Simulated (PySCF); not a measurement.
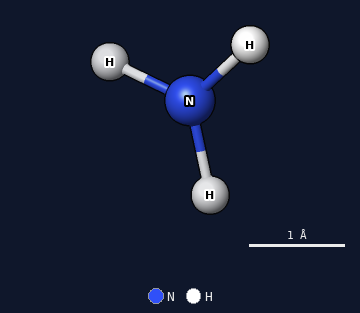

**Figure 1.** The input geometry (ball-and-stick view, seen at an oblique angle).

# NH3 (charge +1): geometry relaxation

The run: geometry relaxation of NH3, charge +1, multiplicity 2. Method and program: M11-L/pc-2, UKS, COSMO solvent toluene (PySCF 2.14.0).

The geometry comes from this level: GFN2-xTB.

Input file (job.py)
```python
from pyscf import gto, dft, solvent
from pyscf.geomopt.geometric_solver import kernel as optimise

mol = gto.Mole()
mol.atom = '''
N    0.000140  -0.000820  -0.000330
H    0.510700  -0.238750   0.859300
H   -0.995460  -0.239520  -0.089810
H    0.484620   0.479080  -0.769160
'''
mol.verbose = 3
mol.max_memory = 1860
mol.charge = 1
mol.spin = 1
mol.basis = 'pc-2'
mol.build()

mf = dft.UKS(mol, xc='m11-l')
mf = mf.density_fit(auxbasis='cc-pvdz-jkfit')
mf = mf.PCM()
mf.with_solvent.method = 'COSMO'
mf.with_solvent.eps = 2.3741  # toluene
mf.max_cycle = 100
mf.conv_tol = 1e-06
converged, mol_eq = optimise(mf, maxsteps=50, convergence_set='NWCHEM_LOOSE')
print('converged:', converged)
print(mol_eq.tostring())

mf.reset(mol_eq)
mol = mol_eq
mf.kernel()
etot = mf.e_tot
print('E(%s) = %.9f' % ('M11-L', etot))
```

Hardware: 1 thread of AMD EPYC (Zen 3), 192 GiB of memory available, shared host.

Launch command:
```bash
OMP_NUM_THREADS=1 python job.py
```

The program's output
```
#|     Arguments passed to driver run_optimizer():      |#
convergence_set           NWCHEM_LOOSE
customengine              <pyscf.geomopt.geometric_solver.PySCFEngine object>
maxiter                   50
----------------------------------------------------------
Custom engine selected.
Bonds will be generated from interatomic distances less than 1.20 times sum of covalent radii
12 internal coordinates being used (instead of 12 Cartesians)
Internal coordinate system (atoms numbered from 1):
Distance 1-2
Distance 1-3
Distance 1-4
Angle 2-1-4
Angle 3-1-4
Out-of-Plane 1-2-3-4
Translation-X 1-4
Translation-Y 1-4
Translation-Z 1-4
Rotation-A 1-4
Rotation-B 1-4
Rotation-C 1-4
<class 'geometric.internal.Distance'> : 3
<class 'geometric.internal.Angle'> : 2
<class 'geometric.internal.OutOfPlane'> : 1
<class 'geometric.internal.TranslationX'> : 1
<class 'geometric.internal.TranslationY'> : 1
<class 'geometric.internal.TranslationZ'> : 1
<class 'geometric.internal.RotationA'> : 1
<class 'geometric.internal.RotationB'> : 1
<class 'geometric.internal.RotationC'> : 1
> ===== Optimization Info: ====
> Job type: Energy minimization
> Maximum number of optimization cycles: 50
> Initial / maximum trust radius (Angstrom): 0.100 / 0.300
> Convergence Criteria:
> Will converge when all 5 criteria are reached:
>  |Delta-E| < 1.00e-06
>  RMS-Grad  < 3.00e-03
>  Max-Grad  < 4.50e-03
>  RMS-Disp  < 3.60e-03
>  Max-Disp  < 5.40e-03
> === End Optimization Info ===

Geometry optimization cycle 1
Cartesian coordinates (Angstrom)
 Atom        New coordinates             dX        dY        dZ
   N   0.000140  -0.000820  -0.000330    0.000000  0.000000  0.000000
   H   0.510700  -0.238750   0.859300    0.000000  0.000000  0.000000
   H  -0.995460  -0.239520  -0.089810    0.000000  0.000000  0.000000
   H   0.484620   0.479080  -0.769160    0.000000  0.000000  0.000000

WARN: Mole.unit (angstrom) is changed to Bohr

WARN: PCM is an experimental feature. It is still in testing.
Features and APIs may be changed in the future.

WARN: HOMO -0.298262424764143 >= LUMO -0.298262424764133

converged SCF energy = -56.2541013690082  <S^2> = 0.75431937  2S+1 = 2.0043147
--------------- PCMDFUKS_Scanner (+PCM) gradients ---------------
         x                y                z
0 N    -0.0000556151    -0.0001486096    -0.0000445651
1 H     0.0041229743    -0.0018882322     0.0070849929
2 H    -0.0081342753    -0.0018987375    -0.0007617519
3 H     0.0039710571     0.0039364189    -0.0062505899
----------------------------------------------
cycle 1: E = -56.254101369  dE = -56.2541  norm(grad) = 0.0145422
Step    0 : Gradient = 7.271e-03/8.412e-03 (rms/max) Energy = -56.2541013690
Hessian Eigenvalues: 4.50000e-02 5.00000e-02 5.00000e-02 ... 4.31261e-01 4.31292e-01 4.31352e-01

Geometry optimization cycle 2
Cartesian coordinates (Angstrom)
 Atom        New coordinates             dX        dY        dZ
   N   0.000982   0.000062  -0.000313    0.000842  0.000882  0.000017
   H   0.508098  -0.236733   0.849325   -0.002602  0.002017 -0.009975
   H  -0.984405  -0.237861  -0.087591    0.011055  0.001659  0.002219
   H   0.479384   0.474487  -0.762609   -0.005236 -0.004593  0.006551

WARN: PCM is an experimental feature. It is still in testing.
Features and APIs may be changed in the future.

converged SCF energy = -56.2543464363617  <S^2> = 0.7542468  2S+1 = 2.0042423
--------------- PCMDFUKS_Scanner (+PCM) gradients ---------------
         x                y                z
0 N     0.0000462529     0.0000513084    -0.0000486846
1 H    -0.0001300027     0.0000382576    -0.0000628667
2 H     0.0000922881     0.0000286559    -0.0000091345
3 H    -0.0000400179    -0.0000745918     0.0001013470
----------------------------------------------
cycle 2: E = -56.2543464364  dE = -0.000245067  norm(grad) = 0.000237312
Step    1 : Displace = 8.938e-03/1.036e-02 (rms/max) Trust = 1.000e-01 (=) Grad = 1.187e-04/1.494e-04 (rms/max) E (change) = -56.2543464364 (-2.451e-04) Quality = 0.998
Hessian Eigenvalues: 4.50016e-02 4.98945e-02 5.00000e-02 ... 4.31242e-01 4.31281e-01 4.37836e-01

Geometry optimization cycle 3
Cartesian coordinates (Angstrom)
 Atom        New coordinates             dX        dY        dZ
   N   0.001235  -0.000504  -0.000013    0.000253 -0.000566  0.000300
   H   0.510088  -0.237147   0.848783    0.001990 -0.000415 -0.000541
   H  -0.984303  -0.238692  -0.086182    0.000103 -0.000830  0.001409
   H   0.478358   0.474474  -0.762970   -0.001026 -0.000013 -0.000361

WARN: PCM is an experimental feature. It is still in testing.
Features and APIs may be changed in the future.

converged SCF energy = -56.2543468891901  <S^2> = 0.75424702  2S+1 = 2.0042425
--------------- PCMDFUKS_Scanner (+PCM) gradients ---------------
         x                y                z
0 N    -0.0000181161    -0.0000071053     0.0000191517
1 H    -0.0000415434     0.0000417529    -0.0000088021
2 H     0.0000193216     0.0000344934    -0.0000596536
3 H     0.0000047283    -0.0000229700     0.0000305775
----------------------------------------------
cycle 3: E = -56.2543468892  dE = -4.52828e-07  norm(grad) = 0.000104397
```

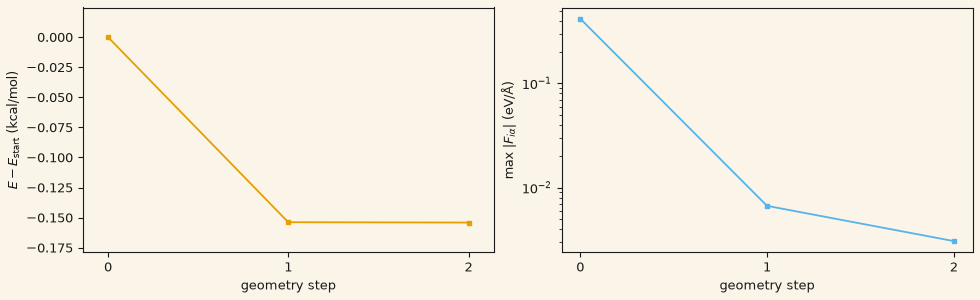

**Figure 2.** Progress of the relaxation, step by step (steps are counted from 0). The largest moves after the best rigid fit, 0.010 Å, are those of H2, H3 and H4. Largest moves by element: H 0.010 Å, N 0.001 Å. Among the contacts that change: N1–H2 1.028 → 1.018 Å. The energy falls by 0.15 kcal/mol in 2 geometry steps. The largest force component goes from 0.42 to 0.0031 eV/Å. (Atoms are counted from 1 in the order of the input.)

```
Step    2 : Displace = 2.247e-04/2.974e-04 (rms/max) Trust = 1.414e-01 (+) Grad = 5.220e-05/7.157e-05 (rms/max) E (change) = -56.2543468892 (-4.528e-07) Quality = 1.626
Hessian Eigenvalues: 4.50016e-02 4.98945e-02 5.00000e-02 ... 4.31242e-01 4.31281e-01 4.37836e-01
Converged! =D

converged: True
N           0.00123457       -0.00050416       -0.00001319
H           0.51008792       -0.23714738        0.84878322
H          -0.98430254       -0.23869152       -0.08618188
H           0.47835758        0.47447422       -0.76297015

WARN: PCM is an experimental feature. It is still in testing.
Features and APIs may be changed in the future.

WARN: HOMO -0.301191647603495 >= LUMO -0.301191647603481

converged SCF energy = -56.2543469047428  <S^2> = 0.75424575  2S+1 = 2.0042412
E(M11-L) = -56.254346905
```

Trajectory as extended XYZ (Å, eV, eV/Å), 3 frames, from step=0 to step=2
```
4
Properties=species:S:1:pos:R:3:forces:R:3 step=0 energy=-1530.75208
N     0.0001   -0.0008   -0.0003    0.0029   0.0076   0.0023
H     0.5107   -0.2387    0.8593   -0.2120   0.0971  -0.3643
H    -0.9955   -0.2395   -0.0898    0.4183   0.0976   0.0392
H     0.4846    0.4791   -0.7692   -0.2042  -0.2024   0.3214
4
Properties=species:S:1:pos:R:3:forces:R:3 step=1 energy=-1530.75875
N     0.0010    0.0001   -0.0003   -0.0024  -0.0026   0.0025
H     0.5081   -0.2367    0.8493    0.0067  -0.0020   0.0032
H    -0.9844   -0.2379   -0.0876   -0.0047  -0.0015   0.0005
H     0.4794    0.4745   -0.7626    0.0021   0.0038  -0.0052
4
Properties=species:S:1:pos:R:3:forces:R:3 step=2 energy=-1530.75876
N     0.0012   -0.0005    0.0000    0.0009   0.0004  -0.0010
H     0.5101   -0.2371    0.8488    0.0021  -0.0021   0.0005
H    -0.9843   -0.2387   -0.0862   -0.0010  -0.0018   0.0031
H     0.4784    0.4745   -0.7630   -0.0002   0.0012  -0.0016
```

Summary

| quantity | value |
| --- | --- |
| outcome | converged |
| total energy | −56.254347 hartree |
| solvation energy | −0.064634 hartree |
| basis functions | 72 |
| ⟨S²⟩ | 0.754 |
| wall time | 39 s |
| peak memory | 0.54 GiB |

Remarks

Settings chosen away from the usual ones: tied set to false; conv set to 1e-06.
